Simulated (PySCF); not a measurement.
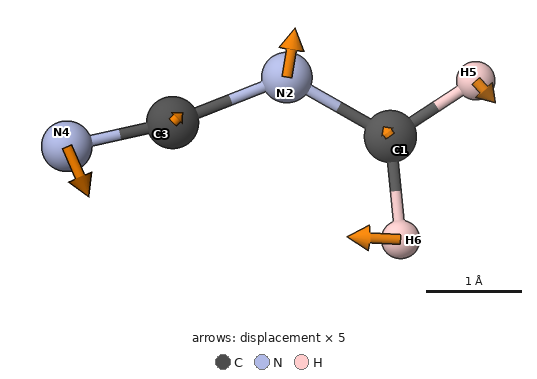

A relaxation of C2H2N2. The starting structure is drawn; orange arrows show the displacements, 5 times their true length. The two geometries are superimposed by the best rigid fit.

A ball-and-stick model, seen face on.

The start comes from GFN2-xTB.

Level of theory: PySCF, PBE0-D3(BJ)/def2-SVP geometry optimisation, gas phase. 

### What happened in the run?

The energy falls by 1.58 kcal/mol in 5 geometry steps. N4 moves most after the best rigid fit: 0.12 Å. By element the largest moves are N 0.12 Å, H 0.12 Å, C 0.03 Å. Some distances before and after: N2–C3 1.305 → 1.333 Å, C1–N2 1.257 → 1.273 Å, C1–H5 1.082 → 1.097 Å, C3–N4 1.151 → 1.163 Å. Bond angles that change, for instance: C1–N2–C3 129.0° → 121.5°, N2–C3–N4 171.1° → 174.3°. The run took of the order of 16 core-seconds on a shared host.
